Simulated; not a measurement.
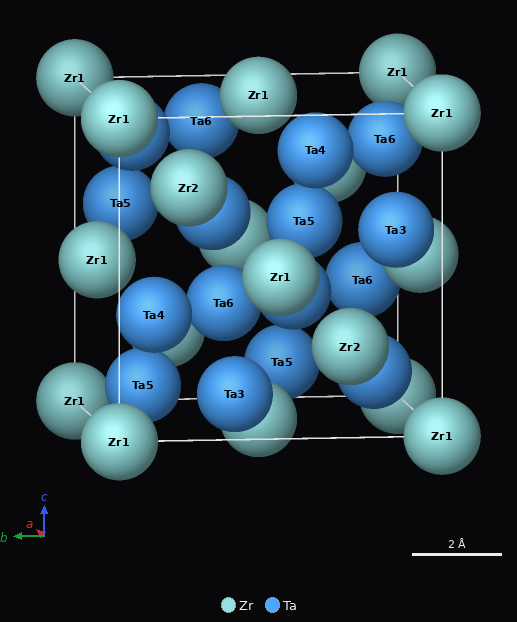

Fig. 1: The structure (spheres-only view of the cell 4 times as large as that of the calculation, set on its symmetry axes, seen at an oblique angle; atoms are numbered from 1 in the order of the input).

## Single-point calculation, with input and output: ZrTa2

- system: ZrTa2 (Fd-3m, 6 atoms in the cell)
- method: DFT PBE, scalar-relativistic, plane waves, PAW, no spin polarisation

The structure was made by swapping elements on the sites of another compound; it need not be a known phase. It belongs to a series of runs on one base structure; here: cubic Laves (C15) type (Fd-3m, No. 227). Figures and captions count atoms from 1; the log counts them from 0 in places.

The input:
```yaml
crystal:
  lattice:
    - [0.0, 3.6848749501, 3.6848749501]
    - [3.6848749501, 0.0, 3.6848749501]
    - [3.6848749501, 3.6848749501, 0.0]
  atoms:
    - { symbol: Zr, position: [0.0, 0.0, 0.0] }
    - { symbol: Zr, position: [0.25, 0.25, 0.25] }
    - { symbol: Ta, position: [0.625, 0.625, 0.625] }
    - { symbol: Ta, position: [0.125, 0.625, 0.625] }
    - { symbol: Ta, position: [0.625, 0.625, 0.125] }
    - { symbol: Ta, position: [0.625, 0.125, 0.625] }
basis:
  ecutwfc: 420
kpoints:
  mp_grid: { grid: [4, 4, 4] }
hamiltonian:
  xc: pbe
scf:
  occupations: { method: gaussian, width: 0.1 }
  lower_state_search: "off"
output:
  forces: true
  stress: true
  eigenvalues: true
```

Run on 1 thread of Arm Neoverse V1, 24 GiB of memory available, shared host.

Launch command:
```bash
dft run input.yaml --threads 1 --pin off --max-ram 2560MiB --backend cpu --events-out ev --progress --plain --runs-dir out
```

Output:
```
Engine: dft, aarch64-unknown-linux-gnu
Pseudopotentials: kind: paw
Pseudopotential: Zr, paw, valence charge 12, recommended cutoff 420 eV (normal), Zr.paw
Pseudopotential: Ta, paw, valence charge 13, recommended cutoff 420 eV (normal), Ta.paw
Functional definition: PBE
  parameter kappa = 0.804
  parameter beta = 0.06672455060314922
  exchange = pbe_x(kappa = kappa, mu = beta*pi^2/3)
  correlation = pbe_c(beta = beta)
Crystal: 6 atoms, lattice volume = 100.069 Å³
Basis set: ecut = 420 eV, 1917 PW (Γ), exchange–correlation on 72×72×72 points (8 copies of the dense FFT grid, shifted against one another)
Bands: 46, of which v1, the nominal top of the filled ones, is band 38 counted from 1 (37 counted from 0)
Symmetry: 48 space group operations
Space group: Fd-3m (ITA 227), of the structure as read, at distance tolerance 4.6e-5 Å
k-points: 8 of 64
Non-local potential: Zr, projectors of the file, l = 0: 3, l = 1: 2, l = 2: 2, l = 3: 2
Non-local potential: Ta, projectors of the file, l = 0: 3, l = 1: 2, l = 2: 2, l = 3: 1
PAW form: soft (Blöchl's): semilocal exchange-correlation on the pseudo side does not see the compensation charge
PAW one-centre angular grid: Zr, 590 points (default); XC on 64 Gauss nodes
PAW one-centre angular grid: Ta, 590 points (default); XC on 64 Gauss nodes
Initial density: superposition of atomic densities (neutral atoms: chi_scale 0, normalization atom), corrected by the library's trained network
Initial wavefunctions: pseudopotential atomic-orbital guess
Functional: x = pbe(κ = 0.804, μ = 0.2195149727645171), c = pbe(β = 0.06672455060314922)
SCF iter   1: F=—  HF=-48093.638483 eV  |F-HF|=—  |Δ(HF+E_count)|=         —  Δρ=8.07e-3  dr2=5.98e-2  ethr=1.77e-3  ⟨swp⟩=5.5  Hψ=1447  notcnv=0
preconditioner: auto → Kerker (q_TF=auto, 2.606 Å⁻¹)  [metal: Δε(μ)=0.032 eV  Ē_g=4.136 eV  σ=0.100 eV  W_gap=0.17  n_scr=26 (ndim 8)  ℏωp=19.6 eV  f_vac=0.000  D(μ)=9.86/eV (n_scr^D=136)]
SCF iter   2: F=—  HF=-48093.624957 eV  |F-HF|=—  |Δ(HF+E_count)|=   1.35e-2  Δρ=4.61e-3  dr2=1.92e-2  ethr=7.87e-5  ⟨swp⟩=1.0  Hψ=432  notcnv=0
SCF iter   3: F=—  HF=-48093.619204 eV  |F-HF|=—  |Δ(HF+E_count)|=   5.75e-3  Δρ=4.35e-4  dr2=1.59e-4  ethr=2.53e-5  ⟨swp⟩=2.0  Hψ=530  notcnv=0
SCF iter   4: F=—  HF=-48093.619191 eV  |F-HF|=—  |Δ(HF+E_count)|=   1.24e-5  Δρ=1.28e-4  dr2=9.06e-6  ethr=2.09e-7  ⟨swp⟩=2.1  Hψ=600  notcnv=0
SCF iter   5: F=—  HF=-48093.619197 eV  |F-HF|=—  |Δ(HF+E_count)|=   5.70e-6  Δρ=1.77e-5  dr2=4.41e-7  ethr=1.19e-8  ⟨swp⟩=1.4  Hψ=362  notcnv=0
SCF iter   6: F=-48093.619197 eV  HF=-48093.619197 eV  |F-HF|=1.75e-9  |Δ(HF+E_count)|=   2.18e-8  Δρ=2.65e-6  dr2=5.02e-9  ethr=1.32e-10  ⟨swp⟩=9.5  Hψ=1473  notcnv=0
SCF 1 converged in 6 iterations: F = -48093.619197 eV  dr2 = 5.02e-9
  greatest PAW one-centre occupation: 1.000 electrons in one spin orbital (limit 2), on the Ta atom at site 5 (counted from 0), in its partial waves of l = 0
SCF converged after 6 iterations
Free energy (F): -48093.619197 eV
Harris-Foulkes:  -48093.619197 eV  (|F-HF|=1.75e-9)
Internal energy: -48093.569950 eV  (E = F + TS)
E sigma→0 (E₀):  -48093.594573 eV
Entropy (-TS):   -0.049247 eV (-8.208 meV/atom)
Fermi energy:    20.047094 eV
--- Per-component energies (eV) ---
  E_band       = -364.552682
  E_kinetic    = 2172.981318
  E_local      = -3179.267732  (includes V_loc(G=0)·N_el)
  E_nonlocal   = 233.206534
  E_hartree    = 1123.126691
  E_xc         = -1211.235791
  E_vxc        = -1216.994528  (∫ρ·V_xc dr)
  E_paw        = -39501.379378  (= ΣΔE_a)
  E_vpaw       = -620.733247  (= ΣTr[D̂ρ^β])
  E_aug_tail   = 0.000703  (compensation charges beyond the density's cutoff)
  E_ewald      = -7731.002295
  E_smearing   = -0.049247  (= −TS)
  E_closure    = 0.000000  (closes the sum)
  Σ components = -48093.619197   (vs F -48093.619197, Δ=0.00e0)
--- Forces (eV/Å), atoms counted from 1 ---
  atom   1  Zr     0.00000000    -0.00000000    -0.00000000
  atom   2  Zr     0.00000000     0.00000000    -0.00000000
  atom   3  Ta     0.00000000    -0.00000000     0.00000000
  atom   4  Ta     0.00000000    -0.00000000     0.00000000
  atom   5  Ta     0.00000000    -0.00000000     0.00000000
  atom   6  Ta     0.00000000    -0.00000000     0.00000000
  max |Σ_I F_I| component: 1.85e-17 eV/Å
--- Stress (GPa, compression-positive) ---
       44.013452       0.000000      -0.000000
        0.000000      44.013452       0.000000
       -0.000000       0.000000      44.013452
  P = ⅓ Tr σ = 44.0135 GPa (440.135 kbar)
--- Band table (eV; the first three rows and the last of 8) ---
  k-point 0: bands = ["-46.6465", "-46.3249", "-46.3249", "-46.3249", "-27.5782", "-27.4743", "-15.2364", "-13.9041", "-13.9041", "-13.9041", "-13.4601", "-13.4601", "-12.4378", "-12.4378", "-12.4378", "-12.2054", "-12.2054", "-12.2054", "-5.8389", "-5.8389", "-5.8389", "-5.5013", "-5.5013", "-5.5013", "12.4916", "14.5678", "15.9999", "15.9999", "15.9999", "17.7072", "17.7072", "17.7072", "18.3741", "18.3741", "19.7123", "19.7123", "20.8712", "20.8712", "20.8712", "22.1037", "22.1037", "22.1037", "22.8672", "22.8672", "24.4757", "24.4757"]
  k-point 1: bands = ["-46.6135", "-46.3593", "-46.3249", "-46.3249", "-27.5683", "-27.4854", "-15.0121", "-13.8222", "-13.8027", "-13.8027", "-13.3922", "-13.3922", "-12.6108", "-12.6108", "-12.5976", "-12.4375", "-12.2377", "-12.2377", "-5.8337", "-5.8337", "-5.8124", "-5.5452", "-5.4982", "-5.4982", "13.3390", "15.1818", "16.4042", "16.4152", "16.4152", "17.0371", "17.8594", "17.8594", "18.7130", "18.7130", "19.8369", "19.8369", "19.9618", "20.5341", "20.5341", "22.0190", "22.0655", "22.0655", "22.4027", "22.4027", "23.0415", "24.1927"]
  k-point 2: bands = ["-46.5676", "-46.4066", "-46.3248", "-46.3248", "-27.5543", "-27.5007", "-14.7500", "-13.7192", "-13.7192", "-13.4227", "-13.3432", "-13.0962", "-13.0962", "-13.0137", "-13.0137", "-12.4372", "-12.2500", "-12.2500", "-5.8377", "-5.8285", "-5.8285", "-5.5351", "-5.4951", "-5.4951", "14.4274", "16.0397", "16.1598", "16.8500", "16.8500", "17.2286", "18.2925", "18.2925", "19.2962", "19.2962", "19.3371", "19.3371", "19.3956", "20.1088", "20.1088", "20.3327", "22.0532", "22.0532", "22.7373", "22.7625", "22.7625", "23.6444"]
  k-point 7: bands = ["-46.4876", "-46.4876", "-46.3247", "-46.3247", "-27.5279", "-27.5279", "-14.1790", "-14.1790", "-13.5139", "-13.5139", "-13.1648", "-13.1648", "-13.1256", "-13.1256", "-12.6730", "-12.6730", "-12.4525", "-12.4525", "-5.8739", "-5.8739", "-5.6639", "-5.6639", "-5.4697", "-5.4697", "16.0124", "16.0124", "16.7930", "16.7930", "17.8282", "17.8282", "18.0107", "18.0107", "18.8187", "18.8187", "18.8724", "18.8724", "19.9056", "19.9056", "20.0870", "20.0870", "20.8541", "20.8541", "22.3873", "22.3873", "23.8300", "23.8300"]
```

Key numbers:

| quantity | value |
| --- | --- |
| outcome | converged |
| space group (tolerance 0.01 Å) | Fd-3m (227) |
| electrons treated | 76 |
| free energy | −48093.6192 eV |
| Fermi energy | 20.047 eV |
| gap on the k-point mesh | none (metallic) |
| pressure | 44.01 GPa |
| largest force (length of the vector) | under 0.001 eV/Å |
| wall time | 2.9 s |
| peak memory | 0.36 GiB |

Remarks:

Spin–orbit coupling is left out, which matters for Ta. The cell is under a pressure of 44 GPa at this level, so it is not at its equilibrium volume.
